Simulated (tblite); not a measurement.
**Run report: C₂H₈NSi, geometry relaxation (part 1 of 4)**

- system: C₂H₈NSi, multiplicity 2
- method: GFN2-xTB geometry optimisation, gas phase (tblite 0.8.0)

It belongs to a series of runs on one base structure; here: X = H replaced by NHSiH3.

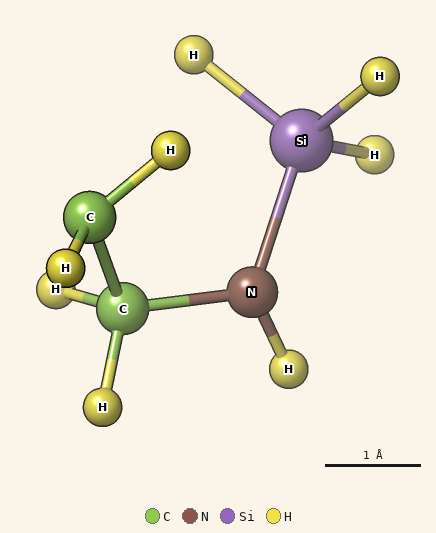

*The starting structure (ball-and-stick view, seen at a tilt).*

## Input
```
{"job": {"kind": "relax", "xc": "GFN2-xTB", "basis": "xTB"}, "charge": 0, "multiplicity": 2}
C      1.484300     0.010500     0.930100
C      0.789300    -0.836000    -0.127700
N     -0.197700    -0.036400    -0.738900
Si    -1.469200     0.611500     0.290100
H      0.926700     0.971200     1.070800
H      2.535000     0.206900     0.670900
H      1.563700    -1.164800    -0.865500
H      0.423400    -1.744700     0.373300
H     -0.470900    -0.403400    -1.655300
H     -2.777900     0.291300    -0.322500
H     -1.344400     2.069000     0.468200
H     -1.461100     0.024300     1.645300
```

The first line tells a small driver script what to run in tblite; the rest is the geometry in Å.

Machine: 1 CPU thread, shared host.

Command:
```bash
OMP_NUM_THREADS=1 python <driver script> task.json out
```

## Log
```
step      E/eV     max force
  0    -351.52881    2.231
  1    -351.68061    1.351
  2    -351.74583    0.673
  3    -351.78731    0.751
  4    -351.84546    0.449
  5    -351.87421    0.400
  6    -351.89206    0.437
  7    -351.91934    0.483
  8    -351.94142    0.471
  9    -351.95763    0.363
 10    -351.96922    0.229
 11    -351.97846    0.245
 12    -351.98592    0.270
 13    -351.99165    0.234
 14    -351.99629    0.223
 15    -352.00161    0.267
 16    -352.00664    0.191
 17    -352.01004    0.212
 18    -352.01175    0.171
 19    -352.01343    0.150
 20    -352.01537    0.103
 21    -352.01819    0.134
 22    -352.02000    0.155
 23    -352.02247    0.166
 24    -352.02520    0.186
 25    -352.02884    0.173
 26    -352.03220    0.165
 27    -352.03458    0.132
 28    -352.03597    0.090
 29    -352.03720    0.114
 30    -352.03869    0.126
 31    -352.04019    0.147
 32    -352.04124    0.094
 33    -352.04181    0.064
 34    -352.04223    0.067
 35    -352.04276    0.084
 36    -352.04342    0.096
 37    -352.04419    0.081
 38    -352.04518    0.109
 39    -352.04659    0.133
 40    -352.04828    0.121
 41    -352.04977    0.163
 42    -352.05087    0.109
 43    -352.05168    0.121
 44    -352.05260    0.094
 45    -352.05389    0.092
 46    -352.05519    0.098
 47    -352.05591    0.073
 48    -352.05692    0.083
 49    -352.05807    0.090
 50    -352.05891    0.089
 51    -352.05938    0.082
 52    -352.05985    0.065
 53    -352.06079    0.101
 54    -352.06211    0.180
 55    -352.06444    0.231
 56    -352.06690    0.273
 57    -352.06921    0.097
 58    -352.06924    0.432
 59    -352.07121    0.177
 60    -352.07221    0.086
 61    -352.07399    0.137
 62    -352.07222    0.712
 63    -352.07856    0.098
 64    -352.08017    0.094
 65    -352.07846    0.647
 66    -352.08367    0.108
 67    -352.08513    0.110
 68    -352.08361    0.602
 69    -352.08912    0.101
 70    -352.09071    0.134
 71    -352.09191    0.396
 72    -352.09478    0.105
 73    -352.09592    0.127
 74    -352.09814    0.256
 75    -352.09970    0.086
 76    -352.10115    0.091
 77    -352.10401    0.129
 78    -352.10572    0.162
 79    -352.10657    0.124
 80    -352.10744    0.087
 81    -352.10832    0.111
 82    -352.10953    0.149
 83    -352.11078    0.127
 84    -352.11181    0.151
 85    -352.11320    0.197
 86    -352.11478    0.130
 87    -352.11648    0.218
 88    -352.11758    0.240
 89    -352.11934    0.148
 90    -352.12017    0.148
 91    -352.12117    0.127
 92    -352.12215    0.107
 93    -352.12349    0.152
 94    -352.12535    0.159
 95    -352.12071    0.485
 96    -352.12764    0.133
 97    -352.12877    0.073
 98    -352.13062    0.249
 99    -352.13219    0.081
100    -352.13344    0.081
101    -352.13539    0.306
102    -352.13751    0.086
103    -352.13896    0.119
104    -352.13267    0.671
105    -352.14198    0.109
106    -352.14332    0.101
107    -352.14081    0.477
108    -352.14567    0.072
109    -352.14651    0.065
110    -352.14726    0.317
111    -352.14905    0.100
112    -352.15021    0.064
113    -352.15427    0.166
114    -352.15590    0.134
115    -352.15766    0.125
116    -352.15905    0.082
117    -352.15834    0.289
118    -352.15995    0.053
119    -352.16019    0.060
120    -352.16059    0.098
121    -352.16091    0.097
122    -352.16205    0.073
123    -352.16296    0.077
124    -352.16406    0.075
125    -352.16374    0.177
126    -352.16488    0.070
127    -352.16513    0.052
128    -352.16571    0.050
129    -352.16600    0.055
130    -352.16650    0.049
131    -352.16677    0.041
132    -352.16705    0.031
133    -352.16722    0.017
134    -352.16734    0.018
135    -352.16741    0.013
136    -352.16746    0.012
137    -352.16750    0.022
138    -352.16753    0.012
139    -352.16755    0.015
140    -352.16757    0.014
141    -352.16758    0.016
142    -352.16760    0.018
143    -352.16763    0.021
144    -352.16769    0.028
145    -352.16776    0.033
146    -352.16785    0.032
147    -352.16794    0.025
148    -352.16805    0.020
149    -352.16812    0.015
150    -352.16816    0.017
151    -352.16818    0.020
152    -352.16820    0.020
153    -352.16823    0.025
154    -352.16827    0.023
155    -352.16833    0.028
156    -352.16842    0.029
157    -352.16853    0.018
158    -352.16857    0.013
159    -352.16859    0.015
160    -352.16860    0.007
```

## Trajectory as extended XYZ (Å, eV, eV/Å), 66 of the 161 frames kept, from step=0 to step=160
```
12
Properties=species:S:1:pos:R:3:forces:R:3 step=0 energy=-351.52881
C     1.4843    0.0105    0.9301   -0.0290   1.2280  -1.7190
C     0.7893   -0.8360   -0.1277    1.9640  -0.1060   1.0520
N    -0.1977   -0.0364   -0.7389   -1.6420   0.3790  -0.4460
Si   -1.4692    0.6115    0.2901   -0.2310  -0.1820  -0.3270
H     0.9267    0.9712    1.0708    0.6270  -1.0880   0.4080
H     2.5350    0.2069    0.6709   -0.3680  -0.3070   0.7240
H     1.5637   -1.1648   -0.8655   -0.5050   0.1060   0.3010
H     0.4234   -1.7447    0.3733   -0.2220  -0.1840  -0.1390
H    -0.4709   -0.4034   -1.6553   -0.0060   0.2170   0.5190
H    -2.7779    0.2913   -0.3225    0.2510   0.0850   0.0360
H    -1.3444    2.0690    0.4682    0.1130  -0.1260  -0.1650
H    -1.4611    0.0243    1.6453    0.0480  -0.0220  -0.2440
12
Properties=species:S:1:pos:R:3:forces:R:3 step=2 energy=-351.74583
C     1.4887    0.0466    0.8744    0.3040   0.1960  -0.5340
C     0.8293   -0.8299   -0.1030   -0.4240   0.1120  -0.2200
N    -0.2330   -0.0347   -0.7361   -0.0300  -0.4460   0.2420
Si   -1.4799    0.6073    0.2814   -0.2240   0.0490   0.0450
H     0.9435    0.9412    1.0871   -0.0590   0.0820   0.4670
H     2.5295    0.1979    0.6964    0.5330  -0.0520   0.4080
H     1.5506   -1.1630   -0.8586   -0.0740  -0.0340  -0.0390
H     0.4177   -1.7478    0.3682    0.0490   0.1690  -0.0570
H    -0.4746   -0.3998   -1.6468   -0.1120   0.0370   0.1130
H    -2.7711    0.2942   -0.3221   -0.0790   0.0270  -0.0930
H    -1.3402    2.0639    0.4620    0.0860  -0.1050  -0.1440
H    -1.4592    0.0233    1.6358    0.0320  -0.0360  -0.1880
12
Properties=species:S:1:pos:R:3:forces:R:3 step=5 energy=-351.87421
C     1.5322    0.1132    0.7657    0.1090   0.0520   0.3810
C     0.8209   -0.8131   -0.1152    0.1140   0.0850  -0.1190
N    -0.2840   -0.0835   -0.7035   -0.1590  -0.0510  -0.1520
Si   -1.5125    0.6079    0.2771   -0.0160  -0.0020   0.0070
H     0.9560    0.9228    1.1684    0.1790   0.0000   0.1440
H     2.6006    0.1801    0.7751    0.0610  -0.1000   0.0690
H     1.5274   -1.1681   -0.8663   -0.0390  -0.0710  -0.3620
H     0.4216   -1.7295    0.3655    0.2100   0.1090   0.3140
H    -0.4969   -0.3946   -1.6313   -0.1550  -0.0570  -0.2020
H    -2.7853    0.3000   -0.3395   -0.2920   0.0140  -0.1580
H    -1.3243    2.0496    0.4354    0.0320   0.1290  -0.0760
H    -1.4544    0.0146    1.6071   -0.0460  -0.1090   0.1540
12
Properties=species:S:1:pos:R:3:forces:R:3 step=7 energy=-351.91934
C     1.5634    0.1479    0.7400   -0.0970  -0.2100   0.1370
C     0.8250   -0.7962   -0.1307    0.3380   0.1490   0.1410
N    -0.3207   -0.1151   -0.6996   -0.0270  -0.0170  -0.0840
Si   -1.5328    0.6080    0.2756   -0.1290  -0.0720  -0.0780
H     0.9776    0.9142    1.2221    0.3140  -0.1320  -0.0330
H     2.6407    0.1625    0.8211   -0.3440  -0.1240  -0.0350
H     1.5112   -1.1755   -0.8995   -0.1690   0.0940  -0.1390
H     0.4430   -1.7088    0.3899    0.3410   0.2620   0.2190
H    -0.5211   -0.3965   -1.6393   -0.0930  -0.0550  -0.1640
H    -2.8154    0.3048   -0.3607   -0.0200   0.0910   0.0040
H    -1.3136    2.0524    0.4153   -0.0230   0.0420  -0.0430
H    -1.4562    0.0014    1.6045   -0.0890  -0.0280   0.0760
12
Properties=species:S:1:pos:R:3:forces:R:3 step=10 energy=-351.96922
C     1.5809    0.1479    0.7467   -0.0340  -0.0070  -0.1280
C     0.8452   -0.7693   -0.1430   -0.2050   0.0200  -0.0620
N    -0.3505   -0.1463   -0.7067    0.0400  -0.0330   0.1040
Si   -1.5569    0.6007    0.2679    0.0400  -0.0370  -0.0340
H     1.0253    0.9032    1.2667    0.0660  -0.0300  -0.0040
H     2.6483    0.1325    0.8523   -0.0590  -0.1600  -0.0560
H     1.4822   -1.1694   -0.9460   -0.0390   0.1950   0.1130
H     0.5046   -1.6593    0.4385    0.1790   0.0780   0.0030
H    -0.5501   -0.4050   -1.6602    0.0880  -0.0230   0.1640
H    -2.8481    0.3196   -0.3800    0.1300   0.0960   0.0840
H    -1.3092    2.0567    0.3930   -0.0870  -0.1930  -0.0240
H    -1.4704   -0.0119    1.6095   -0.1190   0.0940  -0.1590
12
Properties=species:S:1:pos:R:3:forces:R:3 step=12 energy=-351.98592
C     1.5856    0.1512    0.7323    0.0990   0.2510   0.0130
C     0.8420   -0.7568   -0.1492   -0.1210   0.0080  -0.0140
N    -0.3627   -0.1611   -0.7002   -0.0110  -0.0250   0.0400
Si   -1.5646    0.5949    0.2617    0.0600   0.0490   0.0500
H     1.0496    0.8942    1.2859   -0.0390   0.0180  -0.0060
H     2.6472    0.1074    0.8627    0.0340  -0.1940  -0.0850
H     1.4668   -1.1518   -0.9545    0.0990   0.0940  -0.0400
H     0.5409   -1.6350    0.4564   -0.0020  -0.1670   0.0270
H    -0.5550   -0.4098   -1.6553    0.0720  -0.0380   0.0630
H    -2.8501    0.3329   -0.3812   -0.0260   0.0340  -0.0140
H    -1.3136    2.0432    0.3818   -0.0580  -0.0620  -0.0050
H    -1.4849   -0.0099    1.5982   -0.1060   0.0330  -0.0290
12
Properties=species:S:1:pos:R:3:forces:R:3 step=15 energy=-352.00161
C     1.6060    0.1914    0.6987   -0.0290  -0.0300  -0.0620
C     0.8371   -0.7402   -0.1514    0.2390  -0.0130   0.1180
N    -0.3846   -0.1886   -0.6843    0.0080  -0.0610   0.0090
Si   -1.5755    0.5936    0.2586   -0.0850  -0.0150  -0.0140
H     1.0744    0.8848    1.3169   -0.0010   0.0720  -0.0240
H     2.6559    0.0523    0.8738   -0.0630  -0.0990  -0.0630
H     1.4575   -1.1214   -0.9694    0.0470   0.0400   0.0090
H     0.5815   -1.6246    0.4771    0.0190  -0.0300  -0.0590
H    -0.5560   -0.4194   -1.6446    0.0150  -0.0250  -0.0630
H    -2.8594    0.3519   -0.3882   -0.0720  -0.0050  -0.0590
H    -1.3220    2.0270    0.3663    0.0060   0.2080   0.0330
H    -1.5139   -0.0074    1.5851   -0.0820  -0.0430   0.1740
12
Properties=species:S:1:pos:R:3:forces:R:3 step=17 energy=-352.01004
C     1.6126    0.2086    0.6886   -0.0820  -0.1750  -0.0880
C     0.8455   -0.7355   -0.1454    0.0320  -0.0050  -0.0460
N    -0.3889   -0.2032   -0.6766   -0.0440  -0.0550   0.0560
Si   -1.5816    0.5934    0.2584   -0.0500  -0.0230  -0.0020
H     1.0832    0.8888    1.3219    0.0400   0.0960  -0.0090
H     2.6511    0.0153    0.8647    0.0480   0.0190   0.0530
H     1.4621   -1.1005   -0.9747    0.0450  -0.0100   0.0580
H     0.6021   -1.6278    0.4822    0.0670   0.0530  -0.0990
H    -0.5505   -0.4272   -1.6420    0.0120   0.0050   0.0200
H    -2.8679    0.3610   -0.3945   -0.0080  -0.0090  -0.0430
H    -1.3290    2.0330    0.3638    0.0060   0.1000   0.0300
H    -1.5376   -0.0068    1.5923   -0.0650   0.0050   0.0690
12
Properties=species:S:1:pos:R:3:forces:R:3 step=20 energy=-352.01537
C     1.6109    0.2034    0.6867    0.0450   0.0060   0.0340
C     0.8489   -0.7350   -0.1483   -0.0600   0.0190  -0.0320
N    -0.3943   -0.2147   -0.6695   -0.0890  -0.0290   0.0420
Si   -1.5874    0.5933    0.2601    0.0160   0.0470   0.0450
H     1.0936    0.8978    1.3168    0.0320   0.0440  -0.0500
H     2.6480    0.0010    0.8629    0.0560   0.0310   0.0670
H     1.4708   -1.0926   -0.9739    0.0430  -0.0260  -0.0420
H     0.6183   -1.6268    0.4754    0.0150  -0.0850  -0.0310
H    -0.5465   -0.4299   -1.6387   -0.0230   0.0280   0.0250
H    -2.8723    0.3641   -0.4017    0.0370  -0.0030  -0.0250
H    -1.3327    2.0436    0.3665   -0.0180  -0.0850   0.0150
H    -1.5561   -0.0049    1.6024   -0.0520   0.0530  -0.0470
12
Properties=species:S:1:pos:R:3:forces:R:3 step=22 energy=-352.02000
C     1.6161    0.2030    0.6821    0.0490   0.0160   0.0270
C     0.8475   -0.7323   -0.1545    0.1170   0.0030   0.1010
N    -0.4102   -0.2340   -0.6558    0.0000  -0.0350   0.0110
Si   -1.5950    0.5970    0.2651    0.0060   0.0030  -0.0090
H     1.1111    0.9085    1.3094   -0.0110   0.0460  -0.0540
H     2.6497   -0.0138    0.8709    0.0050   0.0180   0.0370
H     1.4813   -1.0847   -0.9763   -0.0760   0.0280  -0.0840
H     0.6397   -1.6310    0.4646   -0.0170  -0.1210   0.0170
H    -0.5454   -0.4298   -1.6308   -0.0850   0.0590  -0.0230
H    -2.8734    0.3684   -0.4124    0.0540   0.0080  -0.0130
H    -1.3381    2.0460    0.3692   -0.0080  -0.0710   0.0150
H    -1.5821    0.0021    1.6072   -0.0340   0.0450  -0.0250
12
Properties=species:S:1:pos:R:3:forces:R:3 step=25 energy=-352.02884
C     1.6286    0.2005    0.6827   -0.0680  -0.0360  -0.0140
C     0.8579   -0.7356   -0.1509   -0.0290  -0.1300  -0.0080
N    -0.4301   -0.2727   -0.6276    0.1450  -0.0060   0.0080
Si   -1.6033    0.6012    0.2720    0.0470  -0.1320  -0.0700
H     1.1356    0.9407    1.2772   -0.0440   0.0480  -0.0400
H     2.6547   -0.0310    0.8894    0.0280   0.0020   0.0330
H     1.4886   -1.0661   -0.9901   -0.1520   0.0780  -0.0280
H     0.6707   -1.6631    0.4402    0.0590   0.0400   0.0300
H    -0.5558   -0.4160   -1.6157   -0.0210   0.0640   0.0670
H    -2.8628    0.3752   -0.4340   -0.0080   0.0110  -0.0450
H    -1.3487    2.0418    0.3809    0.0390   0.0760   0.0010
H    -1.6343    0.0243    1.6146    0.0030  -0.0160   0.0660
12
Properties=species:S:1:pos:R:3:forces:R:3 step=27 energy=-352.03458
C     1.6294    0.1899    0.6918   -0.0390  -0.0160  -0.0260
C     0.8643   -0.7469   -0.1465   -0.1030  -0.0490  -0.0670
N    -0.4296   -0.2920   -0.6126    0.0140   0.0520   0.0260
Si   -1.6017    0.5956    0.2725    0.0090  -0.0230   0.0470
H     1.1451    0.9660    1.2472   -0.0510   0.0040  -0.0550
H     2.6568   -0.0348    0.9010    0.0080  -0.0090   0.0350
H     1.4811   -1.0512   -1.0034   -0.0430   0.0190  -0.0180
H     0.6911   -1.6849    0.4290    0.0700   0.0320   0.0340
H    -0.5654   -0.4007   -1.6043    0.0810   0.0100   0.0670
H    -2.8530    0.3790   -0.4489   -0.0210   0.0020  -0.0600
H    -1.3529    2.0406    0.3901    0.0490   0.0200  -0.0260
H    -1.6640    0.0386    1.6229    0.0250  -0.0420   0.0430
12
Properties=species:S:1:pos:R:3:forces:R:3 step=30 energy=-352.03869
C     1.6267    0.1804    0.6943    0.0340   0.0370  -0.0080
C     0.8617   -0.7555   -0.1484    0.0830   0.0750   0.0590
N    -0.4321   -0.3012   -0.5970   -0.0670   0.0140   0.0230
Si   -1.6041    0.5914    0.2800   -0.0780   0.0630   0.0490
H     1.1491    0.9837    1.2177   -0.0370  -0.0340  -0.0700
H     2.6543   -0.0443    0.9126   -0.0650  -0.0090   0.0220
H     1.4717   -1.0362   -1.0168   -0.0030  -0.0360  -0.0290
H     0.7194   -1.6964    0.4262   -0.0090  -0.0330  -0.0040
H    -0.5612   -0.3906   -1.5895    0.0320  -0.0010  -0.0270
H    -2.8475    0.3842   -0.4671    0.0420   0.0080  -0.0010
H    -1.3509    2.0403    0.3925    0.0380  -0.0420  -0.0200
H    -1.6860    0.0436    1.6343    0.0310  -0.0410   0.0050
12
Properties=species:S:1:pos:R:3:forces:R:3 step=32 energy=-352.04124
C     1.6265    0.1786    0.6922    0.0240   0.0340   0.0020
C     0.8618   -0.7589   -0.1471    0.0690   0.0490   0.0400
N    -0.4363   -0.3022   -0.5854    0.0030  -0.0570   0.0020
Si   -1.6098    0.5929    0.2894   -0.0110  -0.0030  -0.0220
H     1.1423    0.9914    1.1932   -0.0120  -0.0100  -0.0430
H     2.6511   -0.0453    0.9237   -0.0670  -0.0110   0.0210
H     1.4644   -1.0328   -1.0249   -0.0130  -0.0280   0.0130
H     0.7304   -1.7067    0.4222   -0.0230   0.0210  -0.0280
H    -0.5540   -0.3826   -1.5802   -0.0280   0.0180  -0.0220
H    -2.8404    0.3858   -0.4786    0.0240   0.0180   0.0300
H    -1.3436    2.0378    0.3923    0.0200  -0.0010   0.0050
H    -1.6910    0.0414    1.6418    0.0150  -0.0300   0.0030
```

Cost: the GFN2-xTB geometry optimisation behind this (12 atoms in its input) needed 0.53 s of wall time on one thread of Arm Neoverse V2, with a peak memory of 0.18 GiB. The machine was shared with other jobs, which can slow a run.
